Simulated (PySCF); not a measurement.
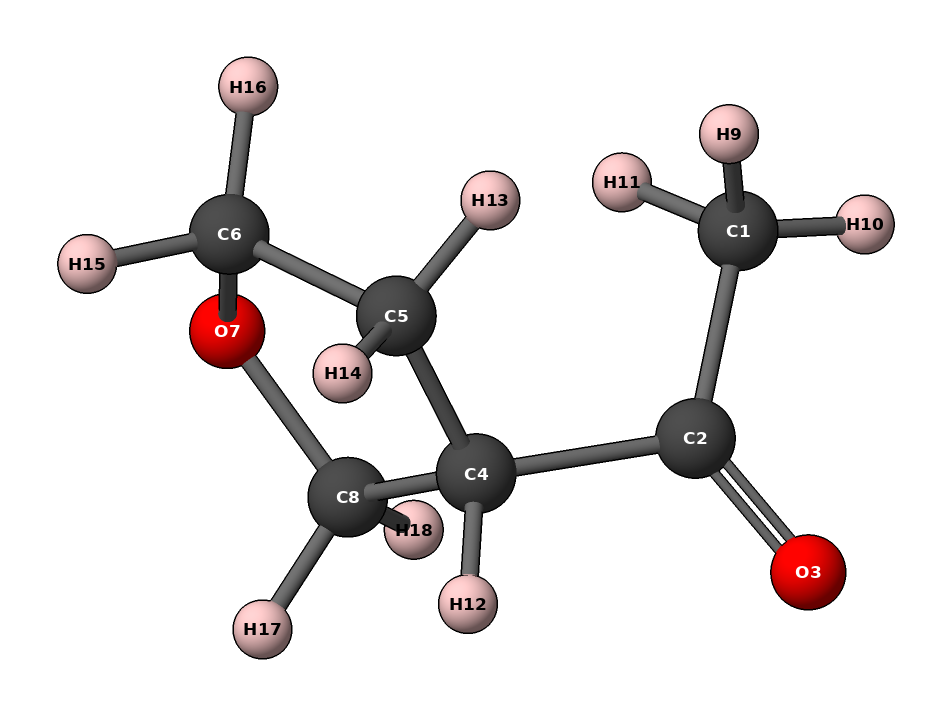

The questions are on isotropic NMR shieldings of the C atoms. Geometry: a frame of a GFN2-xTB molecular-dynamics simulation, not a minimum. Properties computed with GIAO PBE0/pcSseg-1 NMR shielding, non-relativistic, gas phase (PySCF 2.14.0).

Which C atom is the most shielded (lowest chemical shift)?

C1 (163.8 ppm).

Which C atom is the least shielded (highest chemical shift)?

C2 (−34.6 ppm).

How wide is the range of C shifts?

198.4 ppm.

List the isotropic NMR shieldings of the C atoms.

```csv
atom,σ (ppm)
C1,163.8
C2,−34.6
C4,129.6
C5,159.2
C6,109.1
C8,108.9
```

Timing: the PBE0/pcSseg-1 NMR shielding run behind this (18 atoms in its input) took 82 s on one thread (processor not recorded).
